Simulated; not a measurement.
Structure (in its standard cell), the end point of a relaxation with the program, DFT, revPBE, plane waves (420 eV) with PAW, scalar-relativistic; the starting structure was generated, so it need not be a known form of this composition:

```
CELL_PARAMETERS angstrom
3.61538 0.00000 0.00000
-1.80769 3.13101 0.00000
0.00000 0.00000 11.60347
ATOMIC_POSITIONS crystal
Tl 0.00000 0.00000 0.00000
Tl 0.00000 0.00000 0.50000
Tl 0.33333 0.66667 0.25000
Tl 0.66667 0.33333 0.75000
```

Predict the [100] zone-axis pattern (200 kV, kinematic, B = 0.5 Å²).

Answer. The spots form a rectangular net whose two shortest vectors correspond to d = 11.60 Å and 3.13 Å, 90.0° apart. They are 0 0 1 (itself extinct) and 0 1 0. The pattern has symmetry 2mm. A screw axis and a glide plane both extinguish reflections such as 0 0 1, 0 0 3, 0 0 5; reflections such as 0 3 -1, 0 3 1, 0 3 -3 are allowed by the space group but vanish because the atoms sit on special positions; reflections such as 0 0 2, 0 0 6, 0 0 10 are allowed by the space group alone, but for these atoms absent or too weak to see.

Strongest reflections with d > 0.96 Å, one of each family (|F|² from tabulated Gaussian fits of the electron scattering factors, times a small damping for the curvature of the Ewald sphere):

```json
{"hkl": "0 0 4", "d (Å)": "2.901", "I (strongest = 100)": "100"}
{"hkl": "0 1 2", "d (Å)": "2.755", "I (strongest = 100)": "53"}
{"hkl": "0 0 8", "d (Å)": "1.450", "I (strongest = 100)": "31"}
{"hkl": "0 1 6", "d (Å)": "1.645", "I (strongest = 100)": "23"}
{"hkl": "0 1 1", "d (Å)": "3.023", "I (strongest = 100)": "20"}
{"hkl": "0 2 2", "d (Å)": "1.511", "I (strongest = 100)": "19"}
```

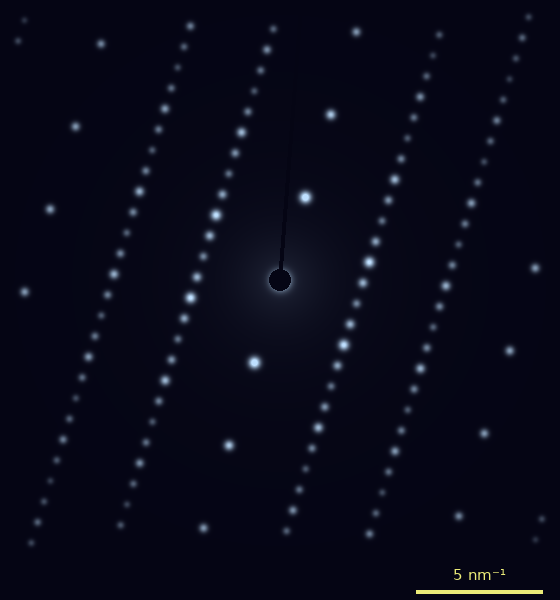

Calculated pattern, seen from the source side with [100] pointing towards the source.

Cost: the revPBE relaxation behind this (4 atoms in its input) took 24 s on 2 threads (processor not recorded). The program was a development build.
